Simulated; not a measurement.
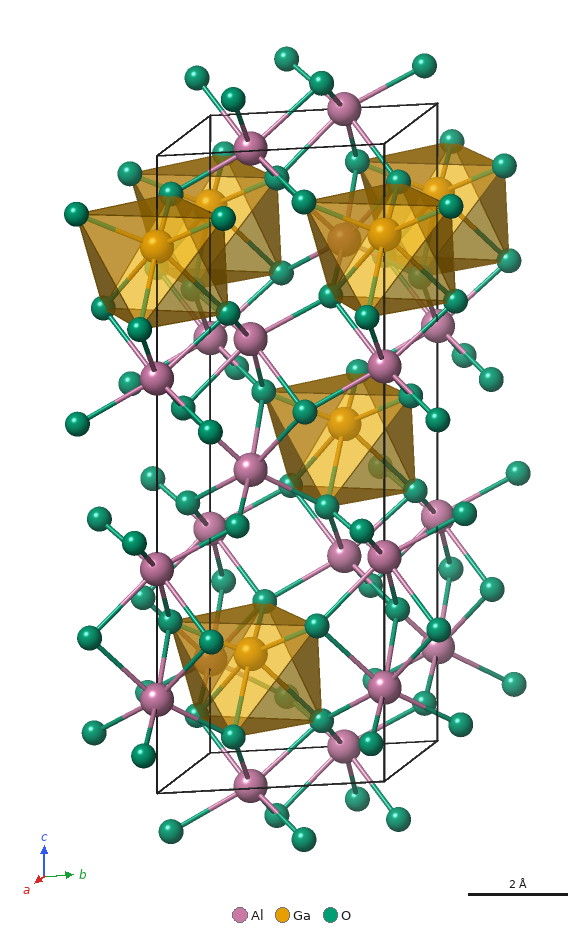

We look at a polyhedral model of the crystal slightly off an axis. The parallelepiped is the conventional unit cell. Some atoms of the next cells are drawn as well.

Al₃GaO₆, space group R3 (No. 146), a = 4.816 Å, b = 4.816 Å, c = 13.103 Å, α = 90.00°, β = 90.00°, γ = 120.00°. The structure comes from a structure type filled with these elements by a generator (whether the compound takes this form wasn't checked). Earlier steps of the study may have refined or changed the cell and positions. It went into a calculation with the program.

This one geometry was computed with an electronic-structure code (DFT, plane waves, PAW) at five levels of theory: PBE, r2SCAN, PBE with spin-orbit coupling, PBE0 and HSE06. It was relaxed beforehand with r2SCAN.

Q: Which level gives the highest pressure at this volume, and what does that say about its equilibrium volume?

A: Highest: PBE (8.1 GPa) and PBE with spin-orbit coupling (8.1 GPa), which points to the largest equilibrium volume. Lowest, with the smallest volume: PBE0 (-0.8 GPa) and HSE06 (-0.8 GPa). Levels within 0.5 GPa of each other can't be told apart.

Q: How does the band gap change with the level of theory?

A: PBE with spin-orbit coupling: a gap of 4.97 eV, indirect; PBE: a gap of 4.98 eV, indirect; r2SCAN: a gap of 5.77 eV, indirect; HSE06: a gap of 6.84 eV, indirect; PBE0: a gap of 7.58 eV, indirect.

Q: Collect the results in a table.

A:
| level | cutoff (eV) | k-mesh of the run's cell | gap (eV) | pressure (GPa) |
| --- | --- | --- | --- | --- |
| PBE | 420 | 6×6×6 | 4.98 | 8.1 |
| r2SCAN | 500 | 6×6×6 | 5.77 | 0.0 |
| PBE with spin-orbit coupling | 420 | 6×6×6 | 4.97 | 8.1 |
| PBE0 | 420 | 4×4×4 | 7.58 | -0.8 |
| HSE06 | 420 | 4×4×4 | 6.84 | -0.8 |

Gaps are taken on the k-mesh, the band path or extra points of each run.

Run times: 5 timed runs behind this (inputs of 10 atoms) needed 10 to 96 s of wall time each (median 32 s), on 2 threads of AMD EPYC 7R13 (Zen 3), plus one NVIDIA H100 GPU for 3 of the runs. Among them: PBE band structure, 10 s on 2 threads; r2SCAN single point, 14 s on 2 threads; HSE06 single point, 89 s on one NVIDIA H100 GPU, with 2 threads; PBE0 single point, 96 s on one NVIDIA H100 GPU, with 2 threads. The times give a sense of scale, and aren't a controlled comparison. The hosts were shared, and the program was a development build.
